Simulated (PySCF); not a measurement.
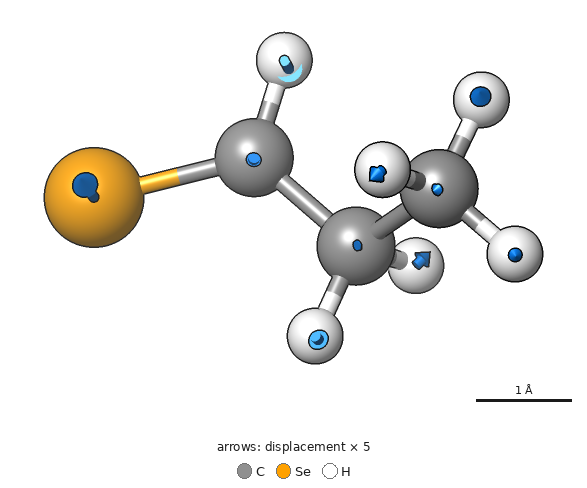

A relaxation of C₃H₆Se. The starting structure is drawn; blue arrows show the displacements, magnified 5 times. The two geometries are superimposed by the best rigid fit.

The picture is a ball-and-stick view, seen at a tilt.

The start comes from GFN2-xTB.

These are results of PBE0-D3(BJ)/def2-SVP geometry optimisation, gas phase in PySCF, not measurements. 

What happened in the run?

The energy falls by 0.65 kcal/mol in 4 geometry steps. The largest move after the best rigid fit is that of an H atom, 0.15 Å. Largest moves by element: H 0.15 Å, Se 0.14 Å, C 0.03 Å. Near-neighbour distances that change, for instance: C–H 1.087 → 1.100 Å, C–C 1.482 → 1.488 Å. The run took 17 s on 1 thread of Arm Neoverse V2 (shared host).
